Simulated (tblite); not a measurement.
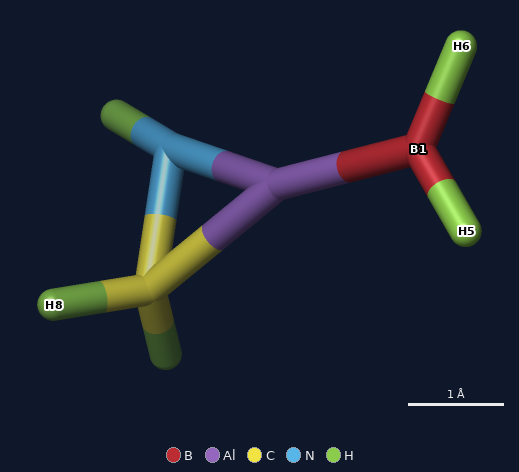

Figure 1. The structure as given in the input (stick view, seen at a tilt; atoms are numbered from 1 in the order of the input). Sticks mark near contacts. Bond lengths as drawn: Al–B 2.06 Å, Al–C 1.95 Å, Al–N 1.77 Å, B–H 1.18 Å, C–H 1.09 Å, C–N 1.56 Å and H–N 1.01 Å.

**CH$_{5}$AlBN: energy and gradient calculation**

The run: energy and gradient calculation of CH$_{5}$AlBN, SMILES [BH2][Al]1[CH2][NH]1. Method and program: GFN1-xTB, R-SCC (tblite 0.8.0).

The geometry comes from this level: GFN2-xTB.

### Input file (run.py)
```python
# GFN1-xTB energy and gradient with ASE
import json
import numpy as np
from ase import Atoms
from tblite.ase import TBLite
from ase.units import kcal, mol as mol_
from ase.units import Debye

atoms = Atoms(
    symbols=["B", "Al", "C", "N", "H", "H", "H", "H", "H"],
    positions=[
        [-0.925020, 1.753120, -1.354580],
        [-0.181590, 0.295930, -0.101490],
        [0.839250, -1.307540, 0.334190],
        [0.077520, -0.523310, 1.440320],
        [-0.845090, 1.653940, -2.524380],
        [-1.508870, 2.695890, -0.957830],
        [0.493280, -2.343200, 0.264570],
        [1.917200, -1.323910, 0.522000],
        [0.133310, -0.900920, 2.377200],
    ],
)
start = atoms.get_positions()

atoms.calc = TBLite(method="GFN1-xTB", multiplicity=1, accuracy=0.1)
print(f"E: {atoms.get_potential_energy() / (kcal / mol_):.6f} kcal/mol")
print(f"Dipole: {np.linalg.norm(atoms.get_dipole_moment()) / Debye:.4f} D")
for a, q in zip(atoms, atoms.get_charges()):
    print(f"{a.symbol}{a.index + 1} {q:+.4f}")
print("Forces (eV/angstrom):")
for a, F in zip(atoms, atoms.get_forces()):
    print(f"{a.symbol:<2} {F[0]:11.6f} {F[1]:11.6f} {F[2]:11.6f}")
json.dump(dict(energy=atoms.get_potential_energy(), forces=atoms.get_forces().tolist(), dipole=atoms.get_dipole_moment().tolist(), charges=atoms.get_charges().tolist(),
               symbols=atoms.get_chemical_symbols(), start=start.tolist(), final=atoms.positions.tolist()), open("results.json", "w"))
```

Run on 1 thread of Intel Xeon @ 2.70GHz, 189 GiB of memory available, shared host.

Command:
```bash
python run.py
```

### Log
```
------------------------------------------------------------
  cycle        total energy    energy error   density error
------------------------------------------------------------
      1     -10.39420301604  -1.0501508E+01   6.0841620E-01
      2     -9.940736537684   4.5346648E-01   6.0523172E-01
      3     -10.40848453951  -4.6774800E-01   3.3909369E-01
      4     -10.48794651733  -7.9461978E-02   1.6079104E-01
      5     -10.52220729924  -3.4260782E-02   1.0142379E-01
      6     -10.53627909566  -1.4071796E-02   5.8684223E-02
      7     -10.42497810091   1.1130099E-01   2.0839151E-01
      8     -10.53282794201  -1.0784984E-01   6.5421665E-02
      9     -10.53624103910  -3.4130971E-03   5.2476888E-02
     10     -10.53938510475  -3.1440657E-03   3.7864534E-02
     11     -10.54057017035  -1.1850656E-03   3.0731421E-02
     12     -10.54179310426  -1.2229339E-03   2.1277709E-02
     13     -10.54251584030  -7.2273603E-04   1.2990588E-02
     14     -10.54290773789  -3.9189760E-04   4.1967038E-03
     15     -10.54295257851  -4.4840612E-05   6.7781646E-04
     16     -10.54295355320  -9.7469071E-07   2.7653381E-04
     17     -10.54295375259  -1.9939463E-07   1.2769489E-05
     18     -10.54295375172   8.6902396E-10   2.1554996E-05
     19     -10.54295375258  -8.5892715E-10   1.2246042E-05
     20     -10.54295375297  -3.8677506E-10   7.6186412E-07
------------------------------------------------------------

 total:                                   0.006 sec
E: -6615.803363 kcal/mol
Dipole: 2.1704 D
B1 +0.1709
Al2 +0.3173
C3 -0.0920
N4 -0.5124
H5 -0.0521
H6 -0.0517
H7 +0.0111
H8 +0.0120
H9 +0.1970
Forces (eV/angstrom):
B    -0.140747   -0.340247    0.680005
Al    0.353099   -0.226939   -0.830236
C    -0.217944    0.332414   -0.264214
N    -0.285539    0.470082    0.448074
H     0.107378   -0.051374   -0.438640
H    -0.149543    0.459922    0.111944
H    -0.028115   -0.263254    0.113485
H     0.249604   -0.077885    0.176631
H     0.111806   -0.302719    0.002950
```

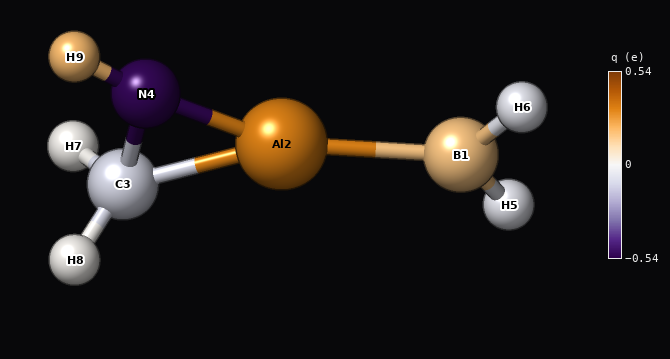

Figure 2. Mulliken charges, as the colour of each atom (ball-and-stick view, seen at a tilt; atoms are numbered from 1 in the order of the input). By element: B +0.17, Al +0.32, C −0.09, N −0.51 and H −0.05 to +0.20 e.

### Key numbers

- outcome: converged
- total energy: −10.542954 hartree
- largest force: 0.930 eV/Å
- dipole moment: 2.17 D
- peak memory: 0.067 GiB

Timing: the tblite run behind this (9 atoms in its input) took 0.2 s (wall time) on one thread of Intel Xeon at 2.7 GHz. The machine was shared, so the time is rough.
